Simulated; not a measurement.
BH$_{4}$OF: several calculations on one system

**1. Relaxation**

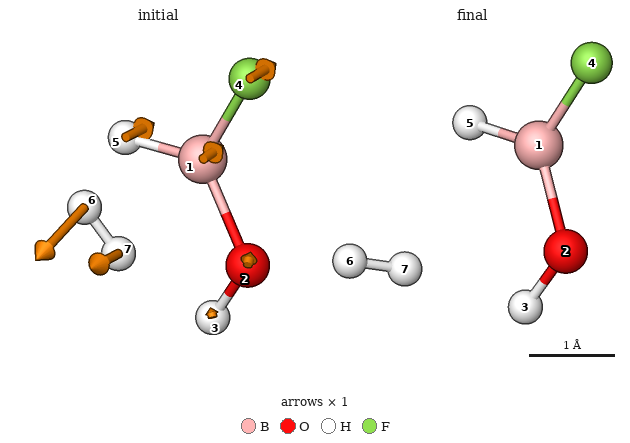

The structure of BH4OF before (left) and after (right) a relaxation, at one scale. The orange arrows give the displacements, at their true length.

The picture is a ball-and-stick view, seen from a free direction.

The run was meant to prepare an end point of a later path (reaction) calculation, from a guessed geometry; whether the relaxed structure still is that end point isn't judged here.

Theory: RHF/6-31G*. Settings: no spin polarisation; force threshold 0.03 eV/Å; at most 50 steps.

Describe what moved and what it gained.

H6 moves most after the best rigid fit: 1.19 Å. Largest moves by element: H 1.19 Å, F 0.59 Å, B 0.48 Å, O 0.22 Å. Some distances before and after: H6–H7 0.699 → 0.730 Å, B1–O2 1.370 → 1.340 Å, B1–F4 1.309 → 1.314 Å. Over 15 accepted moves (19 points after the start) the energy falls by 28.2 kJ/mol. Largest force component: 1.1 eV/Å at the start, 0.026 eV/Å at the end. The line search rejected the trial steps at points 6, 8, 11, 18 of the run, counted from 0. The forces were under the threshold at step 7 (counted from 0), but the run went on from there.

Limits of the set-up: the start holds two separate molecules, 2.2 Å apart at their closest, whose relative position is a soft coordinate and is computed without a dispersion correction; Hartree-Fock leaves out electron correlation.

**2. Relaxation**

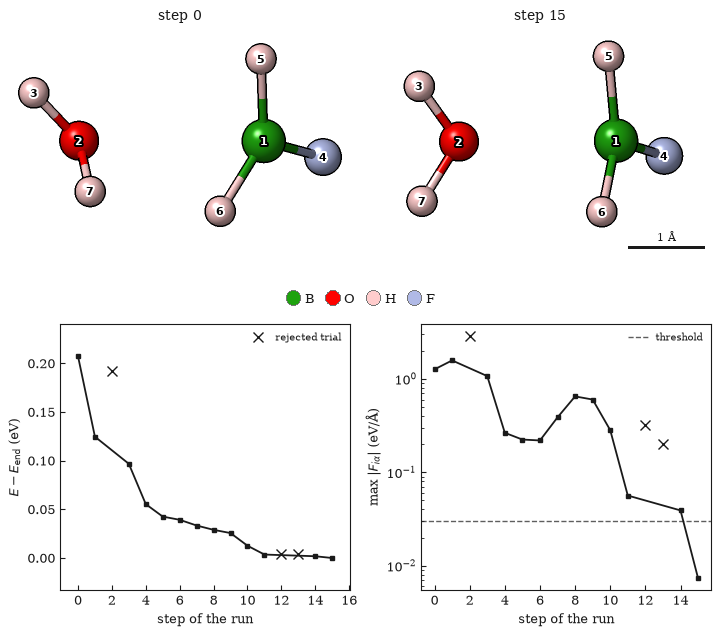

First and last geometry of a relaxation of BH$_{4}$OF, with the history of the run. The picture is a ball-and-stick view, seen face on.

The run was meant to prepare an end point of a later path (reaction) calculation, from a guessed geometry; whether the relaxed structure still is that end point isn't judged here.

These are results of RHF/6-31G*, not measurements. Set-up: no spin polarisation; force threshold 0.03 eV/Å; at most 50 steps.

Q: What do the curves and the structures tell?

A: It converged. H7 moves most after the best rigid fit: 0.52 Å. Largest moves by element: H 0.52 Å, O 0.30 Å, F 0.26 Å, B 0.10 Å. Some distances before and after: B1–O2 2.607 → 2.220 Å, O2–H7 0.971 → 0.949 Å, B1–F4 1.314 → 1.324 Å. Over 12 accepted moves (15 points after the start) the energy falls by 0.208 eV. The largest force component goes from 1.3 to 0.0074 eV/Å. The line search rejected the trial steps at points 2, 12, 13 of the run, counted from 0. Cost: 19 s on 1 thread of Arm Neoverse N1, with other jobs on the host, peak memory 0.11 GiB.

```
step  E − E(0), eV  largest force component, eV/Å      note
   0        0.0000                         1.2632          
   1       -0.0829                         1.5737          
   2       -0.0149                         2.8815  rejected
   3       -0.1107                         1.0695          
   4       -0.1522                         0.2646          
   5       -0.1650                         0.2239          
   6       -0.1683                         0.2190          
   7       -0.1742                         0.3870          
   8       -0.1786                         0.6486          
   9       -0.1819                         0.6001          
  10       -0.1949                         0.2824          
  11       -0.2040                         0.0564          
  12       -0.2039                         0.3207  rejected
  13       -0.2039                         0.2006  rejected
  14       -0.2058                         0.0391          
  15       -0.2076                         0.0074
```

Limits of the set-up: Hartree-Fock leaves out electron correlation.

**3. Path**

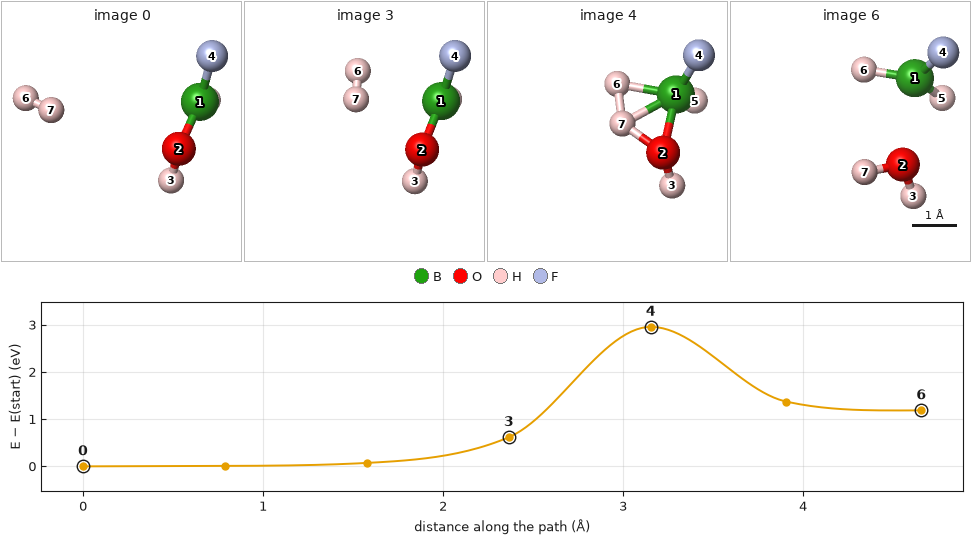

NEB run on BH4OF, made up at the start of BH₂OF and H2. Images are numbered from 0 (start) to 6 (end). The picture is a ball-and-stick view, seen face on.

Method: RHF/6-31G*. Run with 5 movable images; climbing image; force threshold 0.03 eV/Å; iteration limit 60; starting path through a guess of the saddle point.

Read off the barrier and say what moves.

The highest point, image 4, lies 2.96 eV above the start and 1.77 eV above the end; the end is at +1.19 eV relative to the start. Breaking: B1–O2 (1.34 → 1.55 at the top → 2.22 Å), H6–H7 (0.73 → 1.02 at the top → 2.71 Å). Forming: B1–H6 (4.02 → 1.37 at the top → 1.19 Å), O2–H7 (3.07 → 1.22 at the top → 0.95 Å). The band converged in 15 iterations. The largest component of the band force went from 5.6 to 0.03 eV/Å. The climbing image converged on the top of the path. Its vibrational analysis gives one imaginary mode (2034i cm⁻¹), as a transition state must have.

Limits of the set-up: the start holds two separate molecules, 3.1 Å apart at their closest, whose relative position is a soft coordinate and is computed without a dispersion correction; Hartree-Fock leaves out electron correlation.
